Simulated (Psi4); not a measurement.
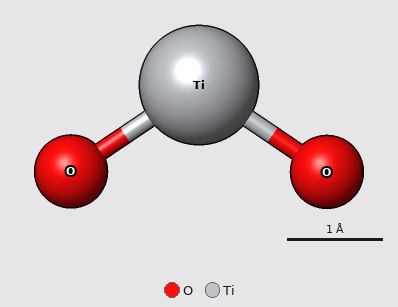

Fig. 1: The input geometry (ball-and-stick view, seen on its broad side). Sticks mark near contacts. Bond lengths as drawn: O–Ti 1.63 Å.

## Energy and gradient calculation, with input and output: TiO2 (charge +1)

The run: energy and gradient calculation of TiO2, charge +1, multiplicity 2. Method and program: HF/3-21G, UHF (Psi4 1.11).

The geometry is that of the parent species in another charge or spin state. The geometry comes from this level: PBE0-D4/def2-TZVP.

**Input file (input.in)**
```
memory 1600 MB

molecule molecule1 {
  1 2
  O      1.74043776     1.75517762     0.84017224
  Ti     0.25511303    -0.92974525     0.62663318
  O     -1.99573976    -0.82543237    -1.46680542
  units au
  symmetry c1
}

set {
  basis         3-21G
  reference     uhf
  puream        true
  e_convergence 1e-09
  d_convergence 1e-08
  scf_type      pk
  maxiter       100
}

energy_value, wavefunction = gradient('scf', return_wfn=True)
```

Command:
```bash
psi4 input.in input.out -n 1
```

**Output**
```
Psi4 1.11 release

gradient() will perform analytic gradient computation.

   => Loading Basis Set <=

    Name: 3-21G
    Role: ORBITAL
    Keyword: BASIS

         ---------------------------------------------------------
                                   SCF
                              UHF Reference
                        1 Threads,   1525 MiB Core
         ---------------------------------------------------------

  ==> Geometry <==

    Molecular point group: c1
    Full point group: Cs

    Geometry (in Bohr), charge = 1, multiplicity = 2:

       Center              X                  Y                   Z               Mass
    ------------   -----------------  -----------------  -----------------  -----------------
         O            1.608581393064     2.228956307176    -0.000000000000    15.994914619570
         TI           0.366495408045    -0.584906110811    -0.000000000000    47.947941980000
         O           -2.707224366711    -0.475583755215     0.000000000000    15.994914619570

  Running in c1 symmetry.

  Rotational constants: A =      1.05458  B =      0.29018  C =      0.22756 [cm^-1]
  Rotational constants: A =  31615.64637  B =   8699.23451  C =   6822.09437 [MHz]
  Nuclear repulsion =  127.009919192192925

  Charge       = 1
  Multiplicity = 2
  Electrons    = 37
  Nalpha       = 19
  Nbeta        = 18

  ==> Algorithm <==

  SCF Algorithm Type is PK.
  DIIS enabled.
  MOM disabled.
  Fractional occupation disabled.
  Guess Type is SAD.
  Energy threshold   = 1.00e-09
  Density threshold  = 1.00e-08
  Integral threshold = 1.00e-12

  ==> Primary Basis <==

  Basis Set: 3-21G
    Blend: 3-21G
    Number of shells: 21
    Number of basis functions: 45
    Number of Cartesian functions: 47
    Spherical Harmonics?: true
    Max angular momentum: 2

  ==> Integral Setup <==

  Using in-core PK algorithm.
   Calculation information:
      Number of atoms:                   3
      Number of AO shells:              21
      Number of primitives:             42
      Number of atomic orbitals:        47
      Number of basis functions:        45

      Integral cutoff                 1.00e-12
      Number of threads:                 1

  Performing in-core PK
  Using 1072260 doubles for integral storage.
  We computed 24199 shell quartets total.
  Whereas there are 26796 unique shell quartets.

  ==> DiskJK: Disk-Based J/K Matrices <==

    J tasked:                  Yes
    K tasked:                  Yes
    wK tasked:                  No
    Memory [MiB]:             1144
    Schwarz Cutoff:          1E-12

  Minimum eigenvalue in the overlap matrix is 6.7615403282E-02.
  Reciprocal condition number of the overlap matrix is 2.4236480179E-02.
    Using symmetric orthogonalization.

  ==> Pre-Iterations <==

  SCF Guess: Superposition of Atomic Densities via on-the-fly atomic UHF (no occupation information).

   -------------------------
    Irrep   Nso     Nmo
   -------------------------
     A         45      45
   -------------------------
    Total      45      45
   -------------------------

  ==> Iterations <==

                        Total Energy        Delta E     RMS |[F,P]|

   @UHF iter SAD:  -991.22561239853906   -9.91226e+02   0.00000e+00
   @UHF iter   1:  -992.25750883388673   -1.03190e+00   2.07943e-02 ADIIS/DIIS
   @UHF iter   2:  -988.90569111343279    3.35182e+00   7.76023e-02 ADIIS/DIIS
   @UHF iter   3:  -992.68634907960165   -3.78066e+00   1.39246e-02 ADIIS/DIIS
   @UHF iter   4:  -992.84296393924456   -1.56615e-01   1.83615e-03 ADIIS/DIIS
   @UHF iter   5:  -992.85786734568001   -1.49034e-02   1.28043e-03 ADIIS/DIIS
   @UHF iter   6:  -992.87437976344791   -1.65124e-02   6.54803e-04 ADIIS/DIIS
   @UHF iter   7:  -992.87770302416743   -3.32326e-03   2.93225e-04 ADIIS/DIIS
   @UHF iter   8:  -992.87831227542313   -6.09251e-04   1.63038e-04 ADIIS/DIIS
   @UHF iter   9:  -992.87855912359930   -2.46848e-04   1.41705e-04 ADIIS/DIIS
   @UHF iter  10:  -992.87883586815042   -2.76745e-04   1.27405e-04 ADIIS/DIIS
   @UHF iter  11:  -992.87919189000399   -3.56022e-04   1.07100e-04 ADIIS/DIIS
   @UHF iter  12:  -992.87971016766187   -5.18278e-04   7.07999e-05 DIIS
   @UHF iter  13:  -992.87989743366779   -1.87266e-04   4.84784e-05 DIIS
   @UHF iter  14:  -992.87998081782928   -8.33842e-05   2.39107e-05 DIIS
   @UHF iter  15:  -992.87999620230926   -1.53845e-05   1.41400e-05 DIIS
   @UHF iter  16:  -992.87999900776845   -2.80546e-06   7.82599e-06 DIIS
   @UHF iter  17:  -992.87999988484808   -8.77080e-07   4.37105e-06 DIIS
   @UHF iter  18:  -992.88000009429754   -2.09449e-07   1.80000e-06 DIIS
   @UHF iter  19:  -992.88000012517034   -3.08728e-08   6.49526e-07 DIIS
   @UHF iter  20:  -992.88000012811153   -2.94119e-09   3.75376e-07 DIIS
   @UHF iter  21:  -992.88000012926443   -1.15290e-09   2.03274e-07 DIIS
   @UHF iter  22:  -992.88000012968314   -4.18709e-10   1.05335e-07 DIIS
   @UHF iter  23:  -992.88000012980240   -1.19257e-10   5.42809e-08 DIIS
   @UHF iter  24:  -992.88000012983014   -2.77396e-11   3.27073e-08 DIIS
   @UHF iter  25:  -992.88000012984003   -9.89075e-12   1.58670e-08 DIIS
   @UHF iter  26:  -992.88000012984276   -2.72848e-12   1.07981e-08 DIIS
   @UHF iter  27:  -992.88000012984469   -1.93268e-12   9.38924e-09 DIIS
  Energy and wave function converged.

  ==> Post-Iterations <==

   @Spin Contamination Metric:   5.755351040E-01
   @S^2 Expected:                7.500000000E-01
   @S^2 Observed:                1.325535104E+00
   @S   Expected:                5.000000000E-01
   @S   Observed:                5.000000000E-01

    Orbital Energies [Eh]
    ---------------------

    Alpha Occupied:

       1A   -182.476320     2A    -21.746803     3A    -20.761634
       4A    -20.761317     5A    -18.101629     6A    -18.092981
       7A    -18.087264     8A     -3.222795     9A     -2.161566
      10A     -2.144494    11A     -2.140119    12A     -1.550847
      13A     -1.526227    14A     -0.900964    15A     -0.836297
      16A     -0.814404    17A     -0.808506    18A     -0.794131
      19A     -0.779392

    Alpha Virtual:

      20A     -0.217495    21A     -0.137672    22A     -0.121877
      23A     -0.079449    24A     -0.075768    25A     -0.068464
      26A     -0.056680    27A     -0.050579    28A     -0.040072
      29A      0.014836    30A      0.019271    31A      0.158748
      32A      0.160859    33A      1.371000    34A      1.416490
      35A      1.422601    36A      1.427775    37A      1.442728
      38A      1.558969    39A      1.669947    40A      1.673186
      41A      1.673415    42A      1.804168    43A      1.916883
      44A      2.656276    45A      2.803734

    Beta Occupied:

       1A   -182.475684     2A    -21.760070     3A    -20.722982
       4A    -20.722666     5A    -18.107590     6A    -18.107164
       7A    -18.104499     8A     -3.280719     9A     -2.253188
      10A     -2.217437    11A     -2.177495    12A     -1.398673
      13A     -1.377561    14A     -0.758773    15A     -0.743570
      16A     -0.725766    17A     -0.720790    18A     -0.709566

    Beta Virtual:

      19A     -0.230474    20A     -0.160972    21A     -0.158489
      22A     -0.143170    23A     -0.097650    24A     -0.083280
      25A     -0.072115    26A     -0.067161    27A     -0.053144
      28A     -0.045318    29A      0.015733    30A      0.061899
      31A      0.152913    32A      0.169731    33A      1.410394
      34A      1.411911    35A      1.436759    36A      1.437024
      37A      1.439950    38A      1.686880    39A      1.694336
      40A      1.702411    41A      1.771381    42A      1.793614
      43A      1.937946    44A      2.712089    45A      2.858453

    Final Occupation by Irrep:
              A
    DOCC [    18 ]
    SOCC [     1 ]
    NA   [    19 ]
    NB   [    18 ]

  @UHF Final Energy:  -992.88000012984469

   => Energetics <=

    Nuclear Repulsion Energy =            127.0099191921929247
    One-Electron Energy =               -1605.7079565518988602
    Two-Electron Energy =                 485.8180372298613179
    Total Energy =                       -992.8800001298445750

  UHF NO Occupations:
  HONO-2 :   17  A 1.9914839
  HONO-1 :   18  A 1.6905833
  HONO-0 :   19  A 1.0000000
  LUNO+0 :   20  A 0.3094167
  LUNO+1 :   21  A 0.0085161
  LUNO+2 :   22  A 0.0060037
  LUNO+3 :   23  A 0.0058539

Computation Completed

Properties will be evaluated at   0.000000,   0.000000,   0.000000 [a0]

Properties computed using the SCF density matrix

 Multipole Moments:

 ------------------------------------------------------------------------------------
     Multipole            Electronic (a.u.)      Nuclear  (a.u.)        Total (a.u.)
 ------------------------------------------------------------------------------------

 L = 1.  Multiply by 2.5417464519 to convert [e a0] to [Debye]
 Dipole X            :          1.9522863           -0.7262448            1.2260415
 Dipole Y            :         -3.1157866            1.1590460           -1.9567407
 Dipole Z            :         -0.0000000            0.0000000           -0.0000000
 Magnitude           :                                                    2.3091149

 ------------------------------------------------------------------------------------

	total time  =          1 seconds =       0.02 minutes

         ------------------------------------------------------------
                                   SCF GRAD
         ------------------------------------------------------------

  ==> Geometry <==

    Molecular point group: c1
    Full point group: Cs

    Geometry (in Bohr), charge = 1, multiplicity = 2:

       Center              X                  Y                   Z               Mass
    ------------   -----------------  -----------------  -----------------  -----------------
         O            1.608581393064     2.228956307176    -0.000000000000    15.994914619570
         TI           0.366495408045    -0.584906110811    -0.000000000000    47.947941980000
         O           -2.707224366711    -0.475583755215     0.000000000000    15.994914619570

  Nuclear repulsion =  127.009919192192925

  ==> Basis Set <==

  Basis Set: 3-21G
    Blend: 3-21G
    Number of shells: 21
    Number of basis functions: 45
    Number of Cartesian functions: 47
    Spherical Harmonics?: true
    Max angular momentum: 2

  ==> DirectJKGrad: Integral-Direct SCF Gradients <==

    Gradient:                    1
    J tasked:                  Yes
    K tasked:                  Yes
    wK tasked:                  No
    Integrals threads:           1
    Schwarz Cutoff:          1E-12

  -Total Gradient:
     Atom            X                  Y                   Z
    ------   -----------------  -----------------  -----------------
       1       -0.022849349970    -0.065099774497     0.000000000261
       2       -0.045741634021     0.072928315615    -0.000000000010
       3        0.068590984005    -0.007828541128    -0.000000000251

	total time  =          0 seconds =       0.00 minutes

    Psi4 run time: 0:00:01.39
```

**Key numbers**

| quantity | value |
| --- | --- |
| outcome | converged |
| total energy | −992.880000 hartree |
| basis functions | 45 |
| largest force | 4.427 eV/Å |
| ⟨S²⟩ | 1.326 |
| hardware | 1 thread of Intel Xeon @ 2.50GHz (Skylake/Cascade Lake), 12 GiB of memory available, shared host |
| wall time | 2.7 s |
| peak memory | 0.2 GiB |

Further notes kept with the run: spin contaminated. ⟨S²⟩ is 1.33 against 0.75 for a pure state: the solution is spin-contaminated.
